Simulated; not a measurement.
# Cs6SbP: a trial structure relaxed

Aim: relax Cs6SbP from this start, ZrTiF6 type (Fm-3m, No. 225), and see where it ends.

Computed with an electronic-structure code (DFT PBE, scalar-relativistic, plane waves, PAW, unless a step's input says otherwise).

## Step 1: The starting structure

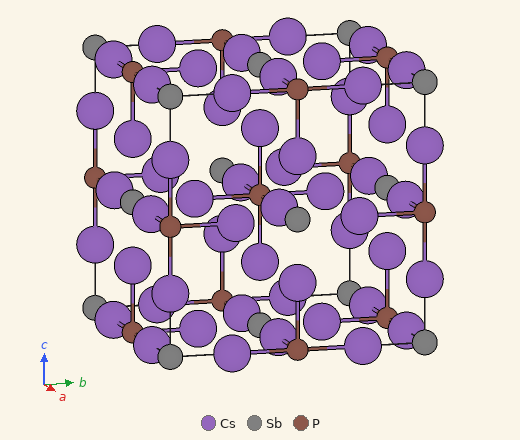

Start, viewed slightly off an axis; caesium purple, antimony grey, phosphorus brown. Atoms on the faces are drawn again on the opposite ones. The cell drawn here is the conventional one.

As a file:

```cif
data_structure
_symmetry_space_group_name_H-M 'P 1'
_symmetry_Int_Tables_number 1
_cell_length_a 8.4605
_cell_length_b 8.4605
_cell_length_c 8.4605
_cell_angle_alpha 60.000
_cell_angle_beta 60.000
_cell_angle_gamma 60.000
_cell_volume 428.22
loop_
_atom_site_label
_atom_site_type_symbol
_atom_site_fract_x
_atom_site_fract_y
_atom_site_fract_z
_atom_site_occupancy
Cs1 Cs 0.24318 0.24318 0.75682 1
Cs2 Cs 0.75682 0.75682 0.24318 1
Cs3 Cs 0.75682 0.24318 0.24318 1
Cs4 Cs 0.24318 0.75682 0.75682 1
Cs5 Cs 0.24318 0.75682 0.24318 1
Cs6 Cs 0.75682 0.24318 0.75682 1
Sb1 Sb 0.00000 0.00000 0.00000 1
P1 P 0.50000 0.50000 0.50000 1
```

## Step 2: A first look at the start

Contents of input.yaml:

```yaml
crystal:
  lattice:
    - [0.0, 5.9824644668, 5.9824644668]
    - [5.9824644668, 0.0, 5.9824644668]
    - [5.9824644668, 5.9824644668, 0.0]
  atoms:
    - { symbol: Cs, position: [0.24318, 0.24318, 0.75682] }
    - { symbol: Cs, position: [0.75682, 0.75682, 0.24318] }
    - { symbol: Cs, position: [0.75682, 0.24318, 0.24318] }
    - { symbol: Cs, position: [0.24318, 0.75682, 0.75682] }
    - { symbol: Cs, position: [0.24318, 0.75682, 0.24318] }
    - { symbol: Cs, position: [0.75682, 0.24318, 0.75682] }
    - { symbol: Sb, position: [0.0, 0.0, 0.0] }
    - { symbol: P, position: [0.5, 0.5, 0.5] }
basis:
  ecutwfc: 420
kpoints:
  mp_grid: { grid: [4, 4, 4] }
hamiltonian:
  xc: pbe
scf:
  occupations: { method: gaussian, width: 0.1 }
  lower_state_search: "off"
output:
  forces: true
  stress: true
  eigenvalues: true
```

The run is started by

```
> dft run input.yaml --threads 1 --pin off --max-ram 2560MiB --backend cpu --events-out ev --progress --plain --runs-dir out
```

The program printed, shortened:

```text
[...]
SCF converged after 11 iterations
Free energy (F): -41257.811004 eV
[...]
E sigma→0 (E₀):  -41257.781723 eV
Entropy (-TS):   -0.058562 eV (-7.320 meV/atom)
Fermi energy:    5.666796 eV
[...]
--- Forces (eV/Å), atoms counted from 1 ---
  atom   1  Cs    -0.00000000    -0.00000000     2.65284382
  atom   2  Cs    -0.00000000    -0.00000000    -2.65284382
  atom   3  Cs     2.65284382    -0.00000000     0.00000000
  atom   4  Cs    -2.65284382     0.00000000     0.00000000
  atom   5  Cs     0.00000000     2.65284382    -0.00000000
  atom   6  Cs     0.00000000    -2.65284382     0.00000000
  atom   7  Sb    -0.00000000    -0.00000000     0.00000000
  atom   8  P      0.00000000     0.00000000    -0.00000000
[...]
--- Stress (GPa, compression-positive) ---
       10.399358       0.000000       0.000000
        0.000000      10.399358      -0.000000
        0.000000       0.000000      10.399358
  P = ⅓ Tr σ = 10.3994 GPa (103.994 kbar)
--- Band table (eV; the first three rows and the last of 8) ---
[...]
```

Run time: 22 s. Hardware: 1 thread of Arm Neoverse V1, shared host; peak memory 0.66 GiB.

Read-out: pressure 10.4 GPa, largest force 2.65 eV/Å, gap on this mesh none (metal). With stress or forces this large, a rough relaxation on a coarse mesh goes ahead of the careful one.

(Part 1 of 4 ends here.)
